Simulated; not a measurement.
**Run report: Zr2Ge2W, single-point calculation**

- system: Zr2Ge2W (5 atoms in the cell)
- method: DFT PBE, scalar-relativistic, plane waves, PAW, no spin polarisation

The structure was made by a generator, so it may or may not be a known phase. Figures and captions count atoms from 1; the log counts them from 0 in places.

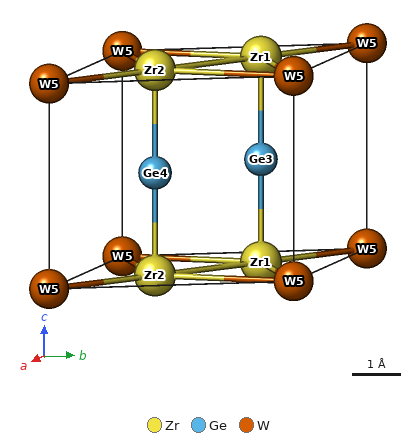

Figure 1. The structure (ball-and-stick view of the cell of the calculation, seen slightly off an axis; atoms are numbered from 1 in the order of the input). An atom can appear more than once, as a periodic image. Near neighbours in the periodic cell (some may lie outside the picture): Zr has 2 Ge at 2.17 Å, 3 W at 3.03 Å and 3 Zr at 3.03 Å; Ge has 2 Zr at 2.17 Å; W has 6 Zr at 3.03 Å.

Summary

- outcome: converged
- space group (tolerance 0.01 Å): P6/mmm (191)
- electrons treated: 66
- free energy: −27330.7718 eV
- Fermi energy: 13.134 eV
- gap on the k-point mesh: none (metallic)
- pressure: 28.38 GPa
- largest force (length of the vector): under 0.001 eV/Å
- hardware: 1 thread of Intel Xeon @ 2.50GHz (Skylake/Cascade Lake), 189 GiB of memory available, shared host
- wall time: 8.9 s
- peak memory: 0.43 GiB

Notes

Spin–orbit coupling is left out, which matters for W.

Input file
```yaml
crystal:
  lattice:
    - [5.25576239, 0.0, 0.0]
    - [-2.62788119, 4.55162374, 0.0]
    - [0.0, 0.0, 4.34078785]
  atoms:
    - { symbol: Zr, position: [0.33333333, 0.66666667, 0.0] }
    - { symbol: Zr, position: [0.66666667, 0.33333333, 0.0] }
    - { symbol: Ge, position: [0.33333333, 0.66666667, 0.5] }
    - { symbol: Ge, position: [0.66666667, 0.33333333, 0.5] }
    - { symbol: W, position: [0.0, 0.0, 0.0] }
basis:
  ecutwfc: 420
kpoints:
  mp_grid: { grid: [6, 6, 4] }
hamiltonian:
  xc: pbe
scf:
  occupations: { method: gaussian, width: 0.1 }
  lower_state_search: "off"
output:
  forces: true
  stress: true
  eigenvalues: true
```

Run as:
```bash
dft run input.yaml --threads 1 --pin off --max-ram 2560MiB --backend cpu --events-out ev --progress --plain --runs-dir out
```

The program's output
```
Engine: dft, x86_64-unknown-linux-gnu
Pseudopotentials: kind: paw
Pseudopotential: Zr, paw, valence charge 12, recommended cutoff 420 eV (normal), Zr.paw
Pseudopotential: Ge, paw, valence charge 14, recommended cutoff 420 eV (normal), Ge.paw
Pseudopotential: W, paw, valence charge 14, recommended cutoff 420 eV (normal), W.paw
Functional definition: PBE
  parameter kappa = 0.804
  parameter beta = 0.06672455060314922
  exchange = pbe_x(kappa = kappa, mu = beta*pi^2/3)
  correlation = pbe_c(beta = beta)
Crystal: 5 atoms, lattice volume = 103.841 Å³
Basis set: ecut = 420 eV, 2001 PW (Γ), exchange–correlation on 72×72×60 points (8 copies of the dense FFT grid, shifted against one another)
Bands: 40, of which v1, the nominal top of the filled ones, is band 33 counted from 1 (32 counted from 0)
Symmetry: 24 space group operations
Space group: P6/mmm (ITA 191), of the structure as read, at distance tolerance 4.7e-5 Å
k-points: 21 of 144
Non-local potential: Zr, projectors of the file, l = 0: 3, l = 1: 2, l = 2: 2, l = 3: 2
Non-local potential: Ge, projectors of the file, l = 0: 2, l = 1: 2, l = 2: 3, l = 3: 1
Non-local potential: W, projectors of the file, l = 0: 3, l = 1: 2, l = 2: 2, l = 3: 1
PAW form: soft (Blöchl's): semilocal exchange-correlation on the pseudo side does not see the compensation charge
PAW one-centre angular grid: Zr, 590 points (default); XC on 64 Gauss nodes
PAW one-centre angular grid: Ge, 590 points (default); XC on 64 Gauss nodes
PAW one-centre angular grid: W, 590 points (default); XC on 64 Gauss nodes
Initial density: superposition of atomic densities (neutral atoms: chi_scale 0, normalization atom), corrected by the library's trained network
Initial wavefunctions: pseudopotential atomic-orbital guess
Functional: x = pbe(κ = 0.804, μ = 0.2195149727645171), c = pbe(β = 0.06672455060314922)
SCF iter   1: F=—  HF=-27330.793089 eV  |F-HF|=—  |Δ(HF+E_count)|=         —  Δρ=8.67e-3  dr2=8.08e-2  ethr=1.77e-3  ⟨swp⟩=5.1  Hψ=3270  notcnv=0
preconditioner: auto → Kerker (q_TF=auto, 2.530 Å⁻¹)  [metal: Δε(μ)=0.026 eV  Ē_g=4.442 eV  σ=0.100 eV  W_gap=0.15  n_scr=26 (ndim 8)  ℏωp=17.1 eV  f_vac=0.000  D(μ)=4.48/eV (n_scr^D=32)]
SCF iter   2: F=—  HF=-27330.780085 eV  |F-HF|=—  |Δ(HF+E_count)|=   1.30e-2  Δρ=5.20e-3  dr2=3.11e-2  ethr=1.22e-4  ⟨swp⟩=1.0  Hψ=1008  notcnv=0
SCF iter   3: F=—  HF=-27330.772175 eV  |F-HF|=—  |Δ(HF+E_count)|=   7.91e-3  Δρ=8.51e-4  dr2=9.72e-4  ethr=4.71e-5  ⟨swp⟩=2.0  Hψ=1057  notcnv=0
SCF iter   4: F=—  HF=-27330.771892 eV  |F-HF|=—  |Δ(HF+E_count)|=   2.83e-4  Δρ=5.03e-4  dr2=3.63e-4  ethr=1.47e-6  ⟨swp⟩=2.0  Hψ=1240  notcnv=0
SCF iter   5: F=—  HF=-27330.771840 eV  |F-HF|=—  |Δ(HF+E_count)|=   5.17e-5  Δρ=2.23e-4  dr2=9.99e-5  ethr=5.50e-7  ⟨swp⟩=2.0  Hψ=1193  notcnv=0
SCF iter   6: F=—  HF=-27330.771819 eV  |F-HF|=—  |Δ(HF+E_count)|=   2.11e-5  Δρ=6.77e-5  dr2=6.97e-6  ethr=1.51e-7  ⟨swp⟩=2.0  Hψ=946  notcnv=0
SCF iter   7: F=—  HF=-27330.771820 eV  |F-HF|=—  |Δ(HF+E_count)|=   1.06e-6  Δρ=1.54e-5  dr2=2.84e-7  ethr=1.06e-8  ⟨swp⟩=2.0  Hψ=977  notcnv=0
SCF iter   8: F=-27330.771820 eV  HF=-27330.771820 eV  |F-HF|=2.73e-9  |Δ(HF+E_count)|=   6.42e-8  Δρ=3.21e-6  dr2=1.15e-8  ethr=1.52e-10  ⟨swp⟩=8.1  Hψ=2984  notcnv=0
SCF 1 converged in 8 iterations: F = -27330.771820 eV  dr2 = 1.15e-8
  greatest PAW one-centre occupation: 1.000 electrons in one spin orbital (limit 2), on the W atom at site 4 (counted from 0), in its partial waves of l = 0
```

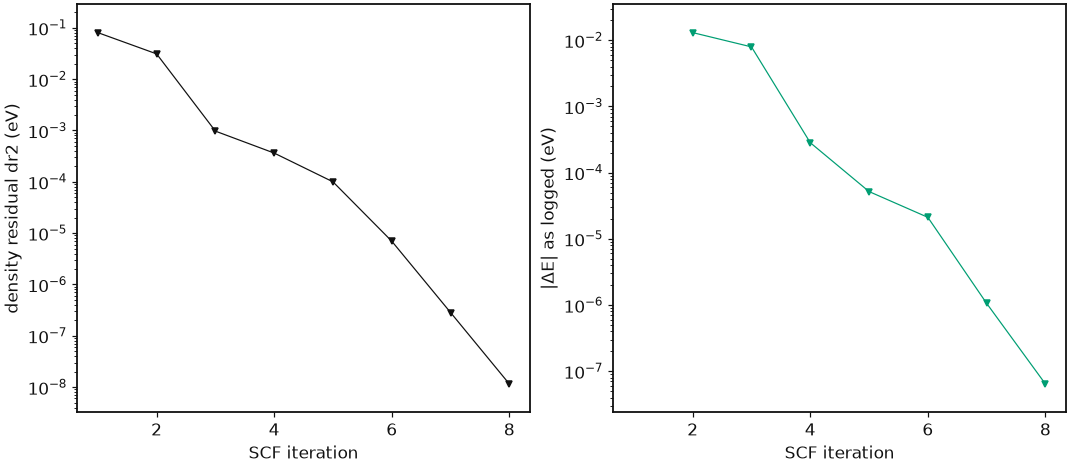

Figure 2. Convergence of the self-consistent field: density residual dr2 and size of the energy change against the SCF iteration. The residual falls at every step.

```
SCF converged after 8 iterations
Free energy (F): -27330.771820 eV
Harris-Foulkes:  -27330.771820 eV  (|F-HF|=2.73e-9)
Internal energy: -27330.750740 eV  (E = F + TS)
E sigma→0 (E₀):  -27330.761280 eV
Entropy (-TS):   -0.021081 eV (-4.216 meV/atom)
Fermi energy:    13.133705 eV
--- Per-component energies (eV) ---
  E_band       = -588.277834
  E_kinetic    = 1356.119926
  E_local      = -7097.036663  (includes V_loc(G=0)·N_el)
  E_nonlocal   = 1001.957870
  E_hartree    = 2902.510894
  E_xc         = -745.167526
  E_vxc        = -754.726762  (∫ρ·V_xc dr)
  E_paw        = -18504.816502  (= ΣΔE_a)
  E_vpaw       = -899.614202  (= ΣTr[D̂ρ^β])
  E_aug_tail   = 0.000589  (compensation charges beyond the density's cutoff)
  E_ewald      = -6244.319328
  E_smearing   = -0.021081  (= −TS)
  E_closure    = -0.000000  (closes the sum)
  Σ components = -27330.771820   (vs F -27330.771820, Δ=0.00e0)
--- Forces (eV/Å), atoms counted from 1 ---
  atom   1  Zr    -0.00000000     0.00000000     0.00000000
  atom   2  Zr     0.00000000    -0.00000000     0.00000000
  atom   3  Ge     0.00000000     0.00000000     0.00000000
  atom   4  Ge     0.00000000    -0.00000000     0.00000000
  atom   5  W      0.00000000    -0.00000000     0.00000000
  max |Σ_I F_I| component: 1.16e-17 eV/Å
--- Stress (GPa, compression-positive) ---
      -10.165595       0.000000       0.000000
       -0.000000     -10.165595       0.000000
        0.000000       0.000000     105.468021
  P = ⅓ Tr σ = 28.3789 GPa (283.789 kbar)
--- Band table (eV; the first three rows and the last of 21) ---
  k-point 0: bands = ["-60.9352", "-35.0616", "-34.9262", "-25.3202", "-25.0134", "-25.0134", "-13.9397", "-13.7829", "-13.3369", "-13.3369", "-12.7660", "-12.7660", "-11.9898", "-11.9637", "-11.8390", "-11.8390", "-11.8179", "-11.8179", "-11.6586", "-11.6586", "-11.6330", "-11.6330", "2.4416", "5.5988", "9.0846", "10.6069", "10.6069", "12.1305", "12.1305", "12.4693", "12.6228", "12.6228", "12.8851", "12.8851", "13.5542", "13.5542", "13.6306", "15.1431", "15.1431", "16.2469"]
  k-point 1: bands = ["-60.9352", "-35.0544", "-34.9190", "-25.3220", "-25.0133", "-25.0133", "-14.3872", "-14.2564", "-13.3856", "-13.3856", "-12.8364", "-12.8364", "-11.7729", "-11.7729", "-11.7335", "-11.7335", "-11.6586", "-11.6586", "-11.6330", "-11.6330", "-11.5244", "-11.4523", "3.2253", "6.4968", "8.9895", "9.8152", "9.8152", "11.3909", "11.3909", "11.4286", "12.7074", "12.7074", "13.0478", "13.0764", "13.0764", "13.9666", "14.2678", "14.2678", "15.2964", "15.2964"]
  k-point 2: bands = ["-60.9352", "-35.0471", "-34.9118", "-25.3238", "-25.0132", "-25.0132", "-14.7187", "-14.5970", "-13.4307", "-13.4307", "-12.8975", "-12.8975", "-11.7101", "-11.7101", "-11.6587", "-11.6587", "-11.6581", "-11.6581", "-11.6332", "-11.6332", "-11.1773", "-11.0751", "4.4727", "8.1447", "8.3041", "9.2705", "9.2705", "10.0710", "10.7308", "10.9572", "10.9572", "12.6892", "12.6892", "13.2570", "13.2570", "14.0752", "14.4311", "14.4311", "14.9757", "14.9757"]
  k-point 20: bands = ["-60.9352", "-34.9804", "-34.9804", "-25.3237", "-25.0113", "-25.0113", "-14.6580", "-14.6580", "-13.5044", "-13.1603", "-13.1603", "-12.8308", "-11.7149", "-11.6871", "-11.6871", "-11.6775", "-11.6499", "-11.6473", "-11.6473", "-11.6139", "-11.1251", "-11.1251", "5.6421", "5.6421", "8.2484", "9.8395", "9.8395", "10.3022", "11.0953", "11.0953", "11.1516", "11.1516", "13.7344", "13.8925", "13.9144", "13.9144", "14.1649", "14.1649", "14.1929", "15.7990"]
```
